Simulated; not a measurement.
**C$_{4}$H$_{2}$F$_{2}$Ti (SMILES C#[C][Ti]([F])([F])[C]#C): density, localisation and related maps**

| atom | x (Å) | y (Å) | z (Å) |
| --- | --- | --- | --- |
| C | 0.5490 | -2.8684 | 0.2795 |
| C | 0.3967 | -1.7627 | -0.2277 |
| C | -0.6843 | 1.2044 | 0.3562 |
| C | -1.1921 | 1.9107 | 1.2201 |
| F | -0.9142 | -0.0744 | -2.4028 |
| F | 1.6751 | 0.6927 | -1.5070 |
| Ti | 0.1450 | 0.0450 | -1.0484 |
| H | 0.6815 | -3.8392 | 0.7280 |
| H | -1.6383 | 2.5292 | 1.9813 |

Geometry: PBE0-D4/def2-SVP.

Theory: isolated molecule in a Gaussian basis; Kohn-Sham density functional theory, functional PBE0.

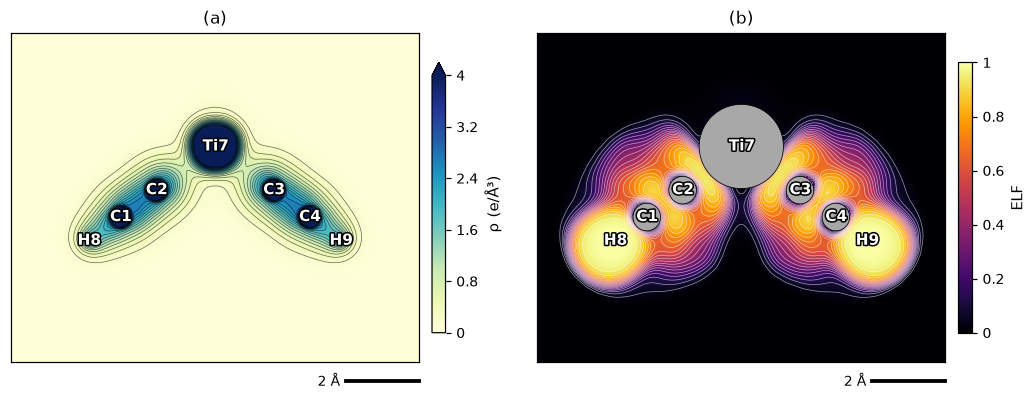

Figure 1. (a) electron density; (b) electron localisation function on the plane of atoms C2, Ti7 and C3. Grey discs cover the atomic cores in the ELF map.

Question: What do the fields say about this system?

Answer:
- The section cuts through C, Ti and H sites.
- C–C (1.23 Å): ρ is about 2.6 e/Å³ halfway; the ELF peaks at about 0.85 between the atoms (a short, multiple covalent bond).
- C–Ti (2.00 Å): ρ is about 0.81 e/Å³ halfway; the ELF peaks at about 0.95 in the valence shell of C, 0.7 Å from its nucleus, and is about 0.45 at the midpoint.
- C–H (1.08 Å): ρ at the midpoint is about 2 e/Å³; the ELF climbs to about 1 towards the hydrogen, as it does in any bond to H; a covalent bond by its length.

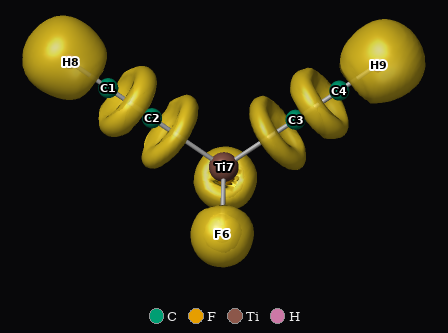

Figure 2. Isosurface of the ELF at 0.8 (yellow), seen at a tilt. Core shells and regions of very low density are left out.

Question: Where are the electrons localised?

Answer: The surface consists of two regions between bonded C–C atoms (shared pairs), two regions around hydrogen nuclei, two lobes of the valence shell of C pointing towards Ti (polar bonds) and two regions wrapped around F (the valence shell of each). Profiles from the grid: Ti–F (1.72 Å): the ELF peaks at about 0.85 in the valence shell of F, 0.5 Å from its nucleus, and drops to about 0.25 between the two atoms.

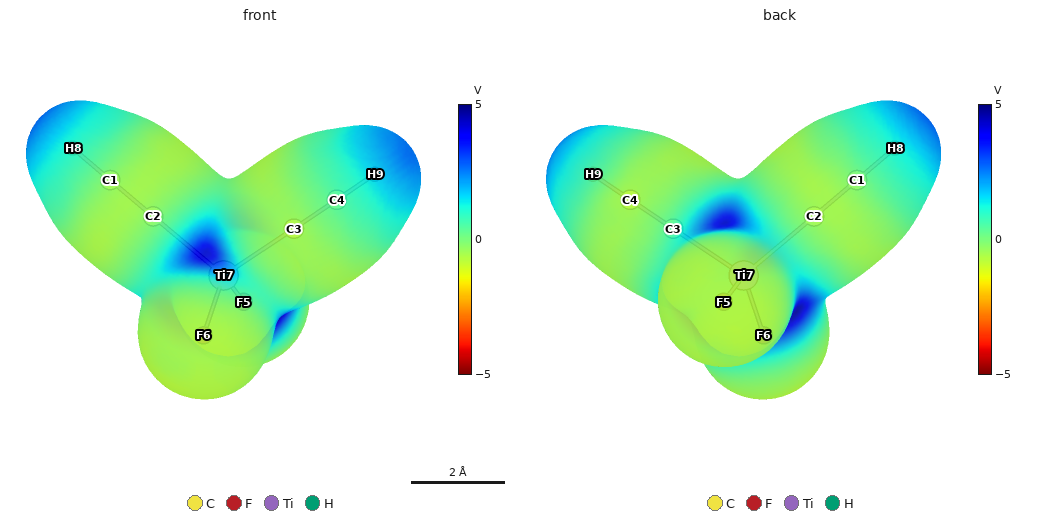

Figure 3. The molecular electrostatic potential painted on the density surface at 0.004 e/bohr³, seen from the front and from behind; the colour scale runs from red (negative) to blue (positive).

Question: Where is the surface potential most negative and most positive?

Answer: The most negative region (about −0.7 V, or −16 kcal/mol for a unit charge) lies over F5 and F6, the most positive (about +4.1 V, or +95 kcal/mol for a unit charge) over Ti7.

Question: How polar is the molecule by this calculation?

Answer: Its dipole moment is 2.14 D.

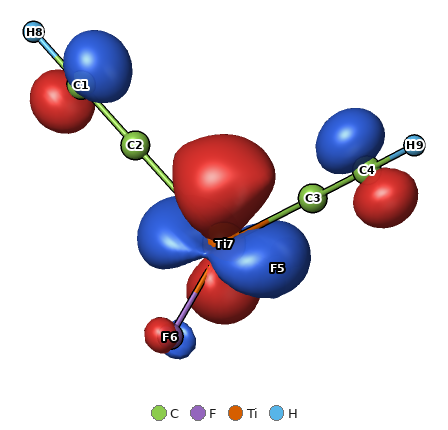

Figure 4. The LUMO at ±0.15 Å⁻³ᐟ² (red and blue are the two phases), seen at a tilt.

Question: Describe this orbital and give its energy.

Answer: It lies mainly on Ti7 (about 65 %), C1 (about 10 %) and C4 (about 10 %). Its energy is −3.55 eV.

The run behind this (9 atoms in its input) took 8.7 s of wall time on 2 threads of Intel Xeon Platinum 8488C (Sapphire Rapids). Command: `dft run input.yaml --threads 2 --pin off --max-ram 5220MiB --events-out events.jsonl --progress --plain --runs-dir runs`. The host was shared with other jobs. The program was a development build.
